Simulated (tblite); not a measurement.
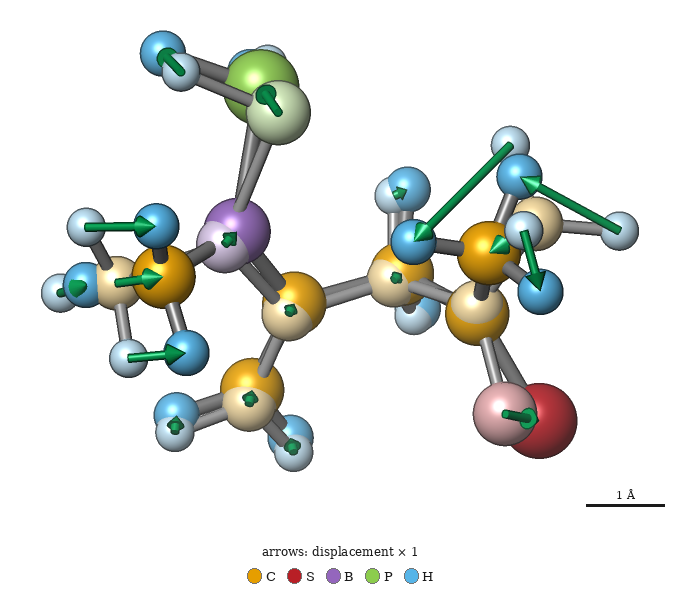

This is a relaxation of C$_{6}$H$_{12}$BPS. The starting structure is drawn faded, the final one solid; green arrows show the displacements, at their true length. The two geometries are superimposed by the best rigid fit.

The picture is a ball-and-stick view, seen at a tilt.

Computed with GFN2-xTB geometry optimisation, gas phase (tblite 0.8.0). 

> Which element moves most?

Hydrogen: up to 2.15 Å, against 0.87 Å for phosphorus.

> What did the optimiser do to the structure, and how much energy did it gain?

The atom that moves furthest after the best rigid fit is an H atom (2.15 Å). Largest moves by element: H 2.15 Å, P 0.87 Å, C 0.84 Å, S 0.73 Å, B 0.26 Å. Near-neighbour distances that change, for instance: C–S 1.442 → 1.624 Å, H–P 1.456 → 1.383 Å, B–P 1.936 → 1.893 Å, B–C 1.596 → 1.556 Å. Among the angles between lasting bonds that change: H–C–H 104.3° → 110.0°, B–P–H 94.2° → 99.3°, B–C–H 108.8° → 113.4°. Among other motions, groups turn about C–C by about 60°, C–C by about 35°, B–C by about 30°. Over 189 geometry steps the energy falls by 32.0 kcal/mol.

Time and hardware: the GFN2-xTB geometry optimisation behind this (21 atoms in its input) took 1.9 s on one thread of Arm Neoverse V1, with a peak memory of 0.18 GiB. The host was shared with other jobs.
